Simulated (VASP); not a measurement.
# States at the surface and inside: Rh(111)

A slab of 7 layers with Rh(111) faces. A PBE calculation by VASP (a plane-wave cutoff of 320 eV and 15 × 15 × 1 k-points). The curves give the density of states an atom of a layer. Energies come in steps of 0.2 eV.

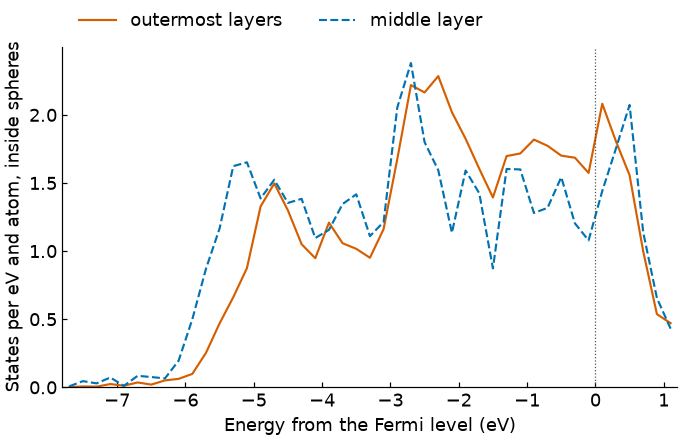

The filled d band is narrower in the outermost layers, with a standard deviation of 1.5 eV against 1.6 eV in the middle. The centre of the filled d band lies 0.5 eV higher in the outermost layers. Spin–orbit coupling isn't included.

Cost of the run (VASP, SCF, PBE, Rh, 7 atoms, k-mesh 15×15×1, cutoff 320 eV): 31 s of wall time on 4 MPI ranks of Intel Xeon Platinum 8259CL at 2.50GHz (Skylake/Cascade Lake), shared host.
